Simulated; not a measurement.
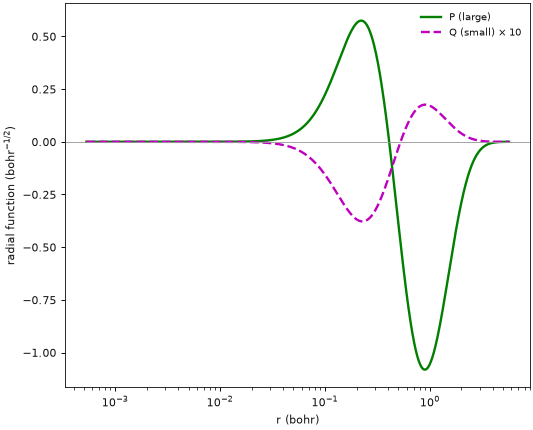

System: Am⁸⁺ (Z = 95, 87 electrons), configuration [Rn] 5f1 (open shells shared over both j by 2j + 1). Theory: Dirac Kohn-Sham, PBE, spin-unpolarised, spherical densities, finite nucleus (computed with the in-house radial solver).

```
Z 95
configuration [Rn] 5f1 7s0 6d0 7p0
relativity Dirac
functional pbe,pbe
spin unpolarised
j_filling average
nucleus finite rms 5.9048 fm
c 137.035999084
```

The plot shows the large and small radial components of one occupied spinor.

Question: Which spinor (n, l, j) is it?

Answer: It is 5f7/2. The spinor has κ = −4: the large component has l = 3 and 1 radial node (r = 0.409 bohr), the small one has l = 4. The small component carries 0.052 % of the norm; ⟨r⟩ = 1.04 bohr and the eigenvalue is −115.2 eV. The nodes of P give n − l − 1 and its extent picks the shell; Q has as many nodes as P for κ < 0 and one more for κ > 0.

Timing: the run behind this took 0.26 s of wall time on one thread (processor not recorded).
